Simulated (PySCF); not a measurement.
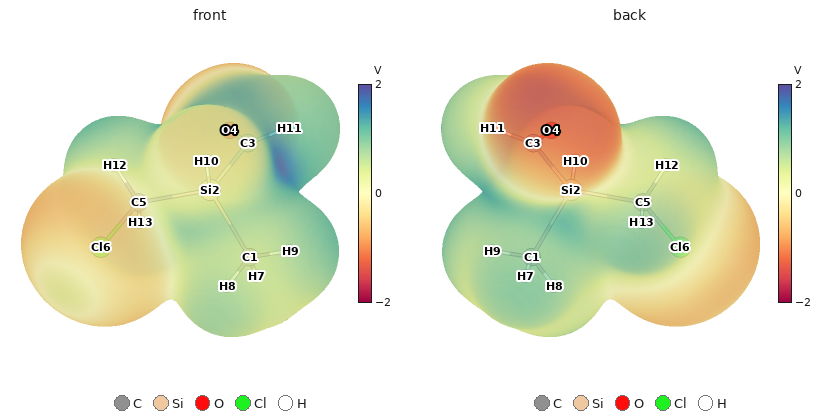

The picture shows: C₃H₇ClOSi. The electrostatic potential painted on the density surface at 0.002 e/bohr³, seen from the front and from behind; red is negative and blue positive.

Geometry: GFN2-xTB.

All numbers below come from PySCF 2.14.0, PBE0/def2-SVPD, SCF density, gas phase.

```
atom    x (Å)    y (Å)    z (Å)
   C  -1.1797  -0.9171   0.8720
  Si  -0.2773   0.0687  -0.4760
   C  -0.3495   1.9392  -0.0140
   O   0.6117   2.5919   0.3028
   C   1.5747  -0.3998  -0.5292
  Cl   1.7416  -2.1396  -0.9094
   H  -0.7865  -0.6956   1.8617
   H  -1.0676  -1.9842   0.7032
   H  -2.2427  -0.6943   0.8828
   H  -0.8818  -0.0955  -1.8031
   H  -1.3484   2.4266  -0.0326
   H   2.1233   0.1399  -1.2981
   H   2.0778  -0.2395   0.4224
```

### Which sites attract a positive test charge, and which a negative one?

A positive charge is drawn to the negative regions and a negative charge to the positive ones. The most negative region (about −1.4 V, or −32 kcal/mol for a unit charge) lies over O4, the most positive (about +1.6 V, or +37 kcal/mol for a unit charge) over Si2. Cl6 shows a σ-hole: about +0.3 V at the tip opposite its bond, against about −0.4 V, or −9 kcal/mol for a unit charge on its flanks. O4 is a likely acceptor of a hydrogen bond.

Timing: the TDDFT PBE0/def2-SVPD run behind this (13 atoms in its input) took 55 s of wall time on one thread of Arm Neoverse N1, with a peak memory of 0.76 GiB. The host was shared with other jobs.
